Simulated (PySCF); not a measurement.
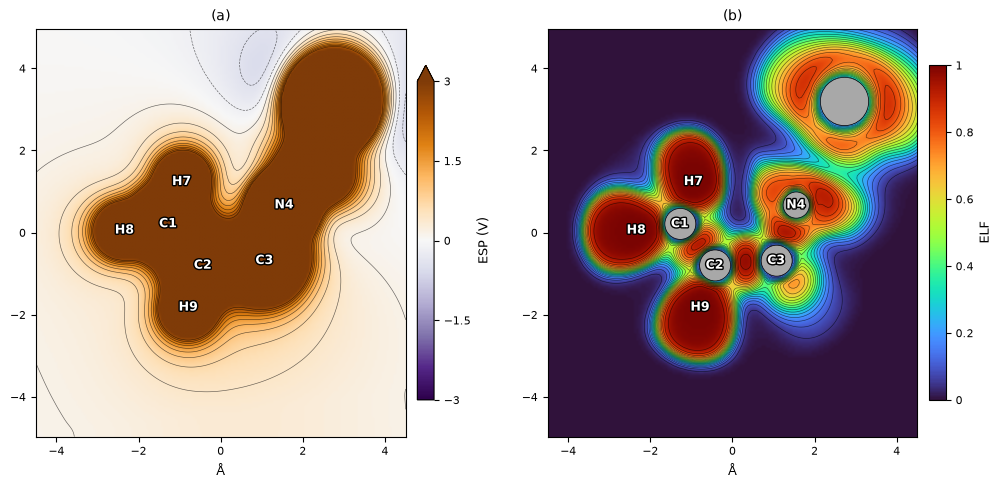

Figure 1: C3H7BBrN (SMILES C=CCNBBr). (a) electrostatic potential; (b) electron localisation function on the plane of atoms C2, C1 and H7. Grey discs cover the atomic cores in the ELF map.

Geometry: GFN2-xTB.

These are results of CAM-B3LYP/def2-SVPD, SCF density, gas phase (PySCF), not measurements.

Input file:

```
{"job": {"kind": "uv", "xc": "CAM-B3LYP", "basis": "def2-SVPD", "nstates": 8, "ntriplets": 3}, "charge": 0, "multiplicity": 1}
C      1.879346     0.163696     0.361881
C      1.120751    -0.915314     0.344401
C     -0.303640    -0.974676    -0.133486
N     -0.765501     0.254519    -0.737035
B     -1.761611     1.089570    -0.288311
Br    -2.124741     2.660751    -1.271585
H      1.522181     1.124758     0.030691
H      2.893900     0.134223     0.718299
H      1.501955    -1.865233     0.694017
H     -0.955420    -1.209146     0.714287
H     -0.395875    -1.796224    -0.857822
H     -0.232328     0.488999    -1.565351
H     -2.383405     0.844563     0.671999
```

Launched as:

```sh
OMP_NUM_THREADS=1 python probes_run.py task.json out
```

> What do the fields say about this system?

The section cuts through C, N and H sites.
C–C (1.32 Å): the ELF peaks at about 0.95 between the atoms; a multiple bond.
C–N (1.45 Å): the ELF peaks at about 0.95 between the atoms, as expected for a covalent bond.
C–C (1.50 Å): the ELF peaks at about 0.95 between the atoms (a covalent bond).
C–H (1.08 Å): the ELF climbs to about 1 towards the hydrogen, as it does in any bond to H: a covalent bond by its length.
The ELF also peaks beside N4 and Br6, away from the bonds: lone-pair regions.
Outside the dense part of the molecule the potential is most negative (−0.5 V) near Br6, which lies off the plane.

The TDDFT CAM-B3LYP/def2-SVPD run behind this (13 atoms in its input) needed 77 s of wall time on one thread of Arm Neoverse N1, with a peak memory of 0.91 GiB. The host was shared, so the time is rough.
